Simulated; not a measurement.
# CH₆ClNSSi (SMILES C[Si](N)(S)Cl): what the fields show

```yaml
atoms:
  - { symbol: C, position_ang: [-1.1046, 0.9979, -0.4040] }
  - { symbol: Si, position_ang: [0.3822, 0.1287, 0.3601] }
  - { symbol: N, position_ang: [1.1267, -0.9256, -0.8052] }
  - { symbol: S, position_ang: [-0.0266, -1.0466, 2.2061] }
  - { symbol: Cl, position_ang: [1.7134, 1.7115, 1.0955] }
  - { symbol: H, position_ang: [-0.7918, 1.5935, -1.2678] }
  - { symbol: H, position_ang: [-1.5633, 1.6679, 0.3272] }
  - { symbol: H, position_ang: [-1.8473, 0.2621, -0.7268] }
  - { symbol: H, position_ang: [1.0465, -0.7625, -1.7975] }
  - { symbol: H, position_ang: [1.8231, -1.6079, -0.5470] }
  - { symbol: H, position_ang: [-0.6927, -2.0759, 1.5798] }
```

The calculation used RKS PBE0/6-31G.

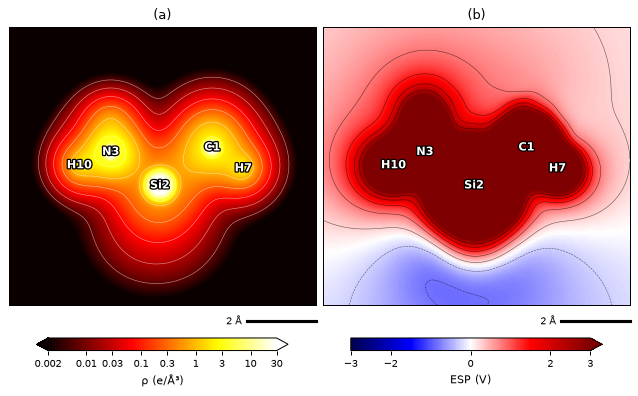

Figure 1. (a) electron density; (b) electrostatic potential on the plane of atoms Si2, C1 and H7.

Describe what can be read from this map.

Answer. The section cuts through C, Si, N and H sites. Si–N (1.74 Å): ρ at the midpoint is about 0.92 e/Å³. C–Si (1.88 Å): ρ at the midpoint is about 0.84 e/Å³. N–H (1.01 Å): ρ is about 2.7 e/Å³ halfway. C–H (1.09 Å): ρ is about 1.8 e/Å³ halfway. In this plane, outside the dense part of the molecule, the potential is most negative (−0.9 V) near S4, which lies off the plane.

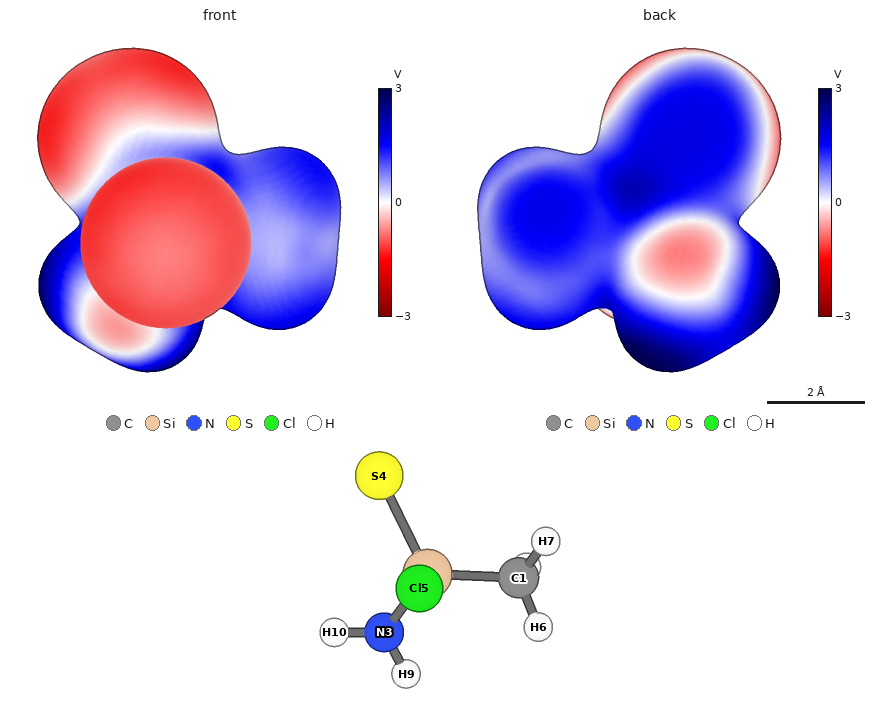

Figure 2. The electrostatic potential painted on the density surface at 0.004 e/bohr³, seen from the front and from behind; the colour scale runs from red (negative) to blue (positive). The bare structure is drawn below in the same view.

Which sites attract a positive test charge, and which a negative one?

Answer. A positive charge is drawn to the negative regions and a negative charge to the positive ones. The most negative region (about −1.3 V) lies over S4 and Cl5, the most positive (about +2.9 V) over H9 and H10.

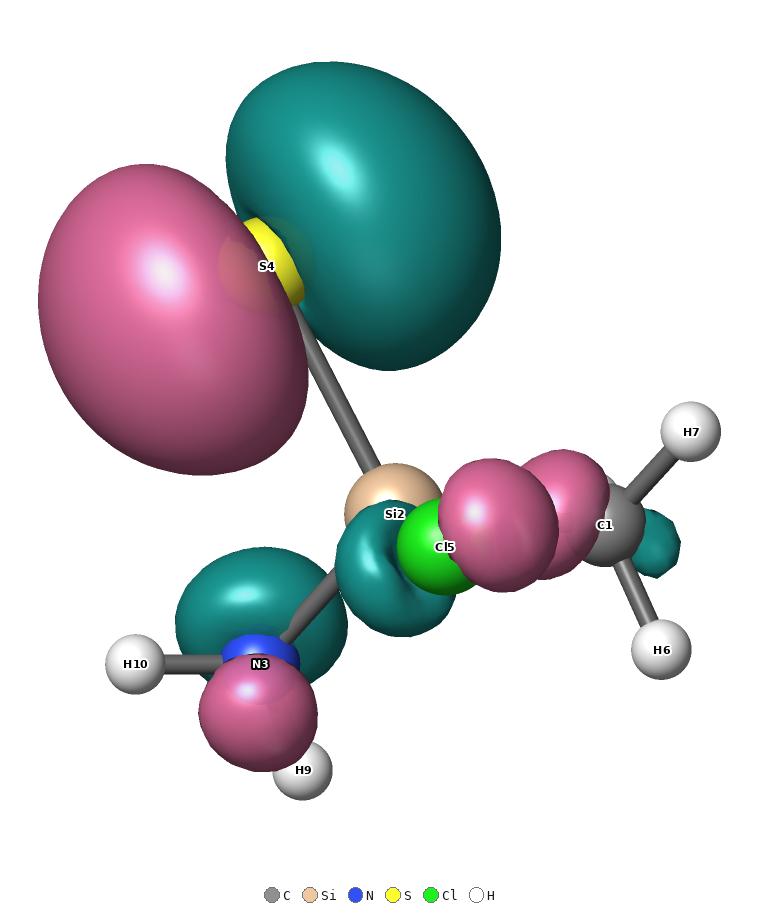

Figure 3. The HOMO at ±0.1 Å⁻³ᐟ² (teal and pink are the two phases), seen across its widest extent.

Where does this orbital lie, and at what energy?

Answer. Its weight (Hirshfeld) is mainly on S4 (about 75 %); largely a lone pair of S4. Its energy is −7.58 eV.

Cost: the PBE0/6-31G relaxation behind this (11 atoms in its input) took 50 s (wall time) on 2 threads of Arm Neoverse N1, with a peak memory of 0.19 GiB. The command was `dft run input.yaml --threads 2 --pin off --max-ram 3072MiB --backend cpu --events-out ev --progress --plain --runs-dir out`. The host was shared, and the program was a development build.
